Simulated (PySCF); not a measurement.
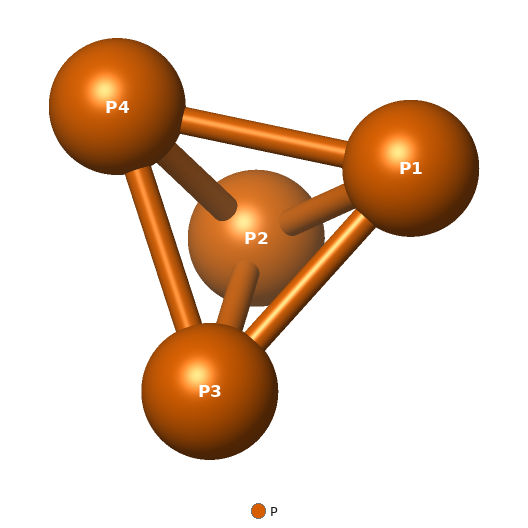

The computed structure is the end point of a GFN2-xTB optimisation. No frequency run is at hand to confirm it as a minimum. Properties computed with B3LYP/pcJ-1 indirect spin-spin coupling, non-relativistic, gas phase (PySCF 2.14.0). Isotopes: 31P.

Give the spin–spin coupling constants of these pairs, with the number of bonds between them: P1/P2, P1/P3, P1/P4, P2/P4, P2/P3, P3/P4.

| pair | bonds apart | J (Hz) |
| --- | --- | --- |
| P1, P2 | 1 | −201.2 |
| P1, P3 | 1 | −201.4 |
| P1, P4 | 1 | −201.2 |
| P2, P4 | 1 | −201.4 |
| P2, P3 | 1 | −201.2 |
| P3, P4 | 1 | −201.2 |

The geometry is semi-empirical. Around P such bond lengths and angles can be off by a tenth of an ångström or more and by several degrees, and values that hang on the shape move with them.

Timing: the B3LYP/pcJ-1 indirect spin-spin coupling run behind this (4 atoms in its input) took 6.3 s of wall time on one thread (processor not recorded).
